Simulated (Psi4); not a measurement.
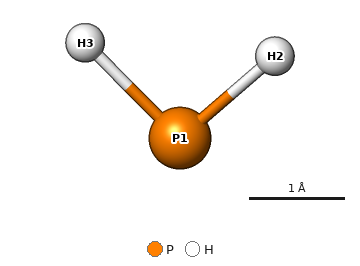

Figure 1. The starting structure (ball-and-stick view, seen at an oblique angle; atoms are numbered from 1 in the order of the input). Bond lengths as drawn: H–P 1.42 Å.

**Geometry relaxation, with input and output: PH2 (part 1 of 3)**

The run: geometry relaxation of PH2, multiplicity 2, SMILES [PH2]. Method and program: M06-L/def2-TZVPD, UKS (Psi4 1.11).

The geometry comes from this level: PBE0-D4/def2-TZVP.

**The input (input.inp)**
```
memory 1600 MB

molecule {
  0 2
  P      0.525730    -0.309370     0.258210
  H      0.114640     1.051490     0.176750
  H     -0.640370    -0.742120    -0.434970
  units angstrom
  symmetry c1
}

set {
  basis                def2-TZVPD
  reference            uks
  puream               true
  scf_type             pk
  dft_radial_points    35
  dft_spherical_points 110
  g_convergence        gau_tight
  geom_maxiter         50
  maxiter              100
}

energy_value = optimize('m06-l')
print_variables()
```

Hardware: 1 thread of Intel Xeon @ 2.70GHz, 189 GiB of memory available, shared host.

Command:
```bash
psi4 -n 1 input.inp input.out
```

**The program's output**
```
Psi4 1.11 release

gradient() will perform analytic gradient computation.

   => Loading Basis Set <=

    Name: DEF2-TZVPD
    Role: ORBITAL
    Keyword: BASIS

         ---------------------------------------------------------
                                   SCF
                              UKS Reference
                        1 Threads,   1525 MiB Core
         ---------------------------------------------------------

  ==> Geometry <==

    Molecular point group: c1
    Full point group: Cs

    Geometry (in Angstrom), charge = 0, multiplicity = 2:

       Center              X                  Y                   Z               Mass
    ------------   -----------------  -----------------  -----------------  -----------------
         P            0.053614617855    -0.028479080035    -0.000000000000    30.973761998420
         H           -0.345407113057     1.338397767951    -0.000000000000     1.007825032230
         H           -1.302345582071    -0.463142422308     0.000000000000     1.007825032230

  Running in c1 symmetry.

  Rotational constants: A =      9.02270  B =      8.03923  C =      4.25131 [cm^-1]
  Rotational constants: A = 270493.81723  B = 241010.12787  C = 127451.11763 [MHz]
  Nuclear repulsion =   11.408385682516982

  Charge       = 0
  Multiplicity = 2
  Electrons    = 17
  Nalpha       = 9
  Nbeta        = 8

  ==> Algorithm <==

  SCF Algorithm Type is PK.
  DIIS enabled.
  MOM disabled.
  Fractional occupation disabled.
  Guess Type is SAD.
  Energy threshold   = 1.00e-08
  Density threshold  = 1.00e-08
  Integral threshold = 1.00e-12

  ==> Primary Basis <==

  Basis Set: DEF2-TZVPD
    Blend: DEF2-TZVPD
    Number of shells: 25
    Number of basis functions: 61
    Number of Cartesian functions: 67
    Spherical Harmonics?: true
    Max angular momentum: 3

  ==> DFT Potential <==

   => LibXC <=

    Version 7.1.2

   => Composite Functional: M06-L <=

    M06-L Meta-GGA XC Functional

    Deriv               =              1
    GGA                 =           TRUE
    Meta                =           TRUE

    Exchange Hybrid     =          FALSE
    MP2 Hybrid          =          FALSE

   => Exchange Functionals <=

    1.0000   XC_MGGA_X_M06_L

   => Correlation Functionals <=

    1.0000   XC_MGGA_C_M06_L

   => LibXC Density Thresholds  <==

    XC_MGGA_C_M06_L:  1.00E-12
    XC_MGGA_X_M06_L:  1.00E-15

   => Molecular Quadrature <=

    Radial Scheme          =       TREUTLER
    Pruning Scheme         =           NONE
    Nuclear Scheme         =       TREUTLER

    Blocking Scheme        =         OCTREE
    BS radius alpha        =              1
    Pruning alpha          =              1
    Radial Points          =             35
    Spherical Points       =            110
    Total Points           =          11428
    Total Blocks           =            122
    Max Points             =            256
    Max Functions          =             61
    Weights Tolerance      =       1.00E-15

  ==> Integral Setup <==

  Using in-core PK algorithm.
   Calculation information:
      Number of atoms:                   3
      Number of AO shells:              25
      Number of primitives:             43
      Number of atomic orbitals:        67
      Number of basis functions:        61

      Integral cutoff                 1.00e-12
      Number of threads:                 1

  Performing in-core PK
  Using 3577772 doubles for integral storage.
  We computed 52975 shell quartets total.
  Whereas there are 52975 unique shell quartets.

  ==> DiskJK: Disk-Based J/K Matrices <==

    J tasked:                  Yes
    K tasked:                   No
    wK tasked:                  No
    Memory [MiB]:             1094
    Schwarz Cutoff:          1E-12

  Cached 100.0% of DFT collocation blocks in 0.049 [GiB].

  Minimum eigenvalue in the overlap matrix is 1.3383787740E-03.
  Reciprocal condition number of the overlap matrix is 2.4743376370E-04.
    Using symmetric orthogonalization.

  ==> Pre-Iterations <==

  SCF Guess: Superposition of Atomic Densities via on-the-fly atomic UHF (no occupation information).

   -------------------------
    Irrep   Nso     Nmo
   -------------------------
     A         61      61
   -------------------------
    Total      61      61
   -------------------------

  ==> Iterations <==

                        Total Energy        Delta E     RMS |[F,P]|

   @UKS iter SAD:  -342.20695888064597   -3.42207e+02   0.00000e+00
   @UKS iter   1:  -342.47645692381809   -2.69498e-01   5.95523e-03 DIIS/ADIIS
   @UKS iter   2:  -342.49864184806512   -2.21849e-02   3.96332e-03 DIIS/ADIIS
   @UKS iter   3:  -342.51806569595135   -1.94238e-02   4.51426e-04 DIIS/ADIIS
   @UKS iter   4:  -342.51854219097754   -4.76495e-04   1.68772e-04 DIIS/ADIIS
   @UKS iter   5:  -342.51862144508004   -7.92541e-05   2.89494e-05 DIIS
   @UKS iter   6:  -342.51862343889218   -1.99381e-06   4.91391e-06 DIIS
   @UKS iter   7:  -342.51862349807908   -5.91869e-08   9.03317e-07 DIIS
   @UKS iter   8:  -342.51862350147792   -3.39884e-09   1.54394e-07 DIIS
   @UKS iter   9:  -342.51862350157393   -9.60085e-11   2.90237e-08 DIIS
   @UKS iter  10:  -342.51862350157757   -3.63798e-12   5.22389e-09 DIIS
  Energy and wave function converged.

  ==> Post-Iterations <==

   Electrons on quadrature grid:
      Nalpha   =    8.9999677652 ; deviation = -3.223e-05
      Nbeta    =    7.9999660487 ; deviation = -3.395e-05
      Ntotal   =   16.9999338139 ; deviation = -6.619e-05

   @Spin Contamination Metric:   6.210820879E-03
   @S^2 Expected:                7.500000000E-01
   @S^2 Observed:                7.562108209E-01
   @S   Expected:                5.000000000E-01
   @S   Observed:                5.000000000E-01

    Orbital Energies [Eh]
    ---------------------

    Alpha Occupied:

       1A    -76.740594     2A     -6.531923     3A     -4.642556
       4A     -4.638307     5A     -4.634523     6A     -0.601970
       7A     -0.362023     8A     -0.286489     9A     -0.222026

    Alpha Virtual:

      10A      0.002375    11A      0.018117    12A      0.072779
      13A      0.113197    14A      0.115087    15A      0.117511
      16A      0.125902    17A      0.150967    18A      0.195302
      19A      0.196116    20A      0.214275    21A      0.267297
      22A      0.276188    23A      0.281303    24A      0.333862
      25A      0.371523    26A      0.383708    27A      0.389065
      28A      0.400986    29A      0.406944    30A      0.423304
      31A      0.515995    32A      0.583328    33A      0.686645
      34A      0.791638    35A      1.270188    36A      1.270253
      37A      1.280622    38A      1.313764    39A      1.334596
      40A      1.336438    41A      1.349664    42A      1.353012
      43A      1.353819    44A      1.366396    45A      1.493372
      46A      1.505135    47A      1.532544    48A      1.743223
      49A      1.792164    50A      1.939456    51A      2.055799
      52A      2.106693    53A      2.252137    54A      2.641237
      55A      2.866874    56A      2.871508    57A      2.944184
      58A      7.264174    59A      7.404048    60A      7.409166
      61A     14.130580

    Beta Occupied:

       1A    -76.734629     2A     -6.529216     3A     -4.634748
       4A     -4.633258     5A     -4.631120     6A     -0.570055
       7A     -0.353730     8A     -0.269505

    Beta Virtual:

       9A     -0.146718    10A      0.006546    11A      0.021706
      12A      0.076557    13A      0.110027    14A      0.116374
      15A      0.117850    16A      0.123075    17A      0.152144
      18A      0.194809    19A      0.200172    20A      0.219972
      21A      0.266172    22A      0.271778    23A      0.276746
      24A      0.306186    25A      0.378843    26A      0.394870
      27A      0.406724    28A      0.419765    29A      0.426978
      30A      0.429005    31A      0.514671    32A      0.589726
      33A      0.684076    34A      0.789625    35A      1.274582
      36A      1.289514    37A      1.321447    38A      1.329380
      39A      1.353695    40A      1.357423    41A      1.361388
      42A      1.363208    43A      1.370216    44A      1.394857
      45A      1.536824    46A      1.550986    47A      1.565377
      48A      1.744991    49A      1.801595    50A      1.932448
      51A      2.053328    52A      2.106970    53A      2.236958
      54A      2.592348    55A      2.817922    56A      2.861705
      57A      2.922350    58A      7.283506    59A      7.406726
      60A      7.414717    61A     14.142679

    Final Occupation by Irrep:
              A
    DOCC [     8 ]
    SOCC [     1 ]
    NA   [     9 ]
    NB   [     8 ]

  @UKS Final Energy:  -342.51862350157757

   => Energetics <=

    Nuclear Repulsion Energy =             11.4083856825169825
    One-Electron Energy =                -495.7268344173879768
    Two-Electron Energy =                 165.7614706256044315
    DFT Exchange-Correlation Energy =     -23.9616453923110519
    Empirical Dispersion Energy =           0.0000000000000000
    VV10 Nonlocal Energy =                  0.0000000000000000
    Total Energy =                       -342.5186235015775651

  UHF NO Occupations:
  HONO-2 :    7  A 1.9993927
  HONO-1 :    8  A 1.9979071
  HONO-0 :    9  A 1.0000000
  LUNO+0 :   10  A 0.0020929
  LUNO+1 :   11  A 0.0006073
  LUNO+2 :   12  A 0.0004046
  LUNO+3 :   13  A 0.0000022

Computation Completed

Properties will be evaluated at   0.000000,   0.000000,   0.000000 [a0]

Properties computed using the SCF density matrix

 Multipole Moments:

 ------------------------------------------------------------------------------------
     Multipole            Electronic (a.u.)      Nuclear  (a.u.)        Total (a.u.)
 ------------------------------------------------------------------------------------

 L = 1.  Multiply by 2.5417464519 to convert [e a0] to [Debye]
 Dipole X            :          1.3929069           -1.5940472           -0.2011402
 Dipole Y            :         -0.7398880            0.8467280            0.1068400
 Dipole Z            :         -0.0000000            0.0000000           -0.0000000
 Magnitude           :                                                    0.2277546

 ------------------------------------------------------------------------------------

	total time  =          2 seconds =       0.03 minutes

         ------------------------------------------------------------
                                   SCF GRAD
         ------------------------------------------------------------

  ==> Geometry <==

    Molecular point group: c1
    Full point group: Cs

    Geometry (in Angstrom), charge = 0, multiplicity = 2:

       Center              X                  Y                   Z               Mass
    ------------   -----------------  -----------------  -----------------  -----------------
         P            0.053614617855    -0.028479080035    -0.000000000000    30.973761998420
         H           -0.345407113057     1.338397767951    -0.000000000000     1.007825032230
         H           -1.302345582071    -0.463142422308     0.000000000000     1.007825032230

  Nuclear repulsion =   11.408385682516982

  ==> Basis Set <==

  Basis Set: DEF2-TZVPD
    Blend: DEF2-TZVPD
    Number of shells: 25
    Number of basis functions: 61
    Number of Cartesian functions: 67
    Spherical Harmonics?: true
    Max angular momentum: 3

  ==> DirectJKGrad: Integral-Direct SCF Gradients <==

    Gradient:                    1
    J tasked:                  Yes
    K tasked:                   No
    wK tasked:                  No
    Integrals threads:           1
    Schwarz Cutoff:          1E-12

   => Molecular Quadrature <=

    Radial Scheme          =       TREUTLER
    Pruning Scheme         =           NONE
    Nuclear Scheme         =       TREUTLER

    Blocking Scheme        =         OCTREE
    BS radius alpha        =              1
    Pruning alpha          =              1
    Radial Points          =             35
    Spherical Points       =            110
    Total Points           =          11428
    Total Blocks           =            122
    Max Points             =            256
    Max Functions          =             61
    Weights Tolerance      =       1.00E-15

  -Total Gradient:
     Atom            X                  Y                   Z
    ------   -----------------  -----------------  -----------------
       1       -0.010313175187     0.005476557700    -0.000000000000
       2       -0.000524999076     0.001899728601     0.000000000000
       3       -0.001866555321    -0.000628494829     0.000000000000

	total time  =          1 seconds =       0.02 minutes

    			-----------------------------------------

    			 OPTKING 3.0: for geometry optimizations

    			        with contributions from

    			-----------------------------------------

	                            ===> Fragment 1 <==

	 Z (Atomic Numbers)          Masses                          Geom
	      15.000000            30.973762          0.10131694 -0.05381766 -0.00000000
	       1.000000             1.007825         -0.65272485  2.52920523 -0.00000000
	       1.000000             1.007825         -2.46107647 -0.87521234  0.00000000

	 - Coordinate -           - BOHR/RAD -       - ANG/DEG -
	 R(1,2)           =         2.690834           1.423928
	 R(1,3)           =         2.690827           1.423924
	 B(2,1,3)         =         1.596975          91.499949

	        --- Internal Coordinate Step in ANG or DEG, aJ/ANG or AJ/DEG ---
	-------------------------------------------------------------------------------
	           Coordinate      Previous         Force          Change          New
	           ----------      --------        ------          ------        ------
	               R(1,2)       1.42393        0.01133        0.00351       1.42743
	               R(1,3)       1.42392        0.01134        0.00351       1.42743
	             B(2,1,3)      91.49995       -0.00071       -3.32559      88.17436
	-------------------------------------------------------------------------------

	                                 ==> Convergence Check <==

	Measures of convergence in internal coordinates in au.

	Criteria marked as inactive (o), active & met (*), and active & unmet ( ).

	----------------------------------------------------------------------------------------------~
	   Step    Total Energy     Delta E     Max Force     RMS Force      Max Disp      RMS Disp   ~
	----------------------------------------------------------------------------------------------~
	  Convergence Criteria              o    1.50e-05 *    1.00e-05 *    6.00e-05 *    4.00e-05 *~
	----------------------------------------------------------------------------------------------~
	     1    -342.51862350   -3.43e+02 o    9.32e-03      5.50e-03      5.80e-02      3.39e-02    ~
	----------------------------------------------------------------------------------------------

Next Geometry in Ang
	Fragment 1 (Ang)

	    P   0.0722775846  -0.0383907530  -0.0000000000
	    H  -0.3673196166   1.3196668716  -0.0000000000
	    H  -1.2990960453  -0.4344998530   0.0000000000

    Structure for next step:
    Molecular point group: c1
    Full point group: Cs

    Geometry (in Angstrom), charge = 0, multiplicity = 2:

    P            0.055325076202    -0.029387483500    -0.000000000000
    H           -0.384272125026     1.328670141020    -0.000000000000
    H           -1.316048553689    -0.425496583542     0.000000000000
```

Cost: the Psi4 run behind this (3 atoms in its input, 3 SCF iterations) took 11 s (wall time) on one thread of Intel Xeon at 2.7 GHz. The machine was shared with other jobs.
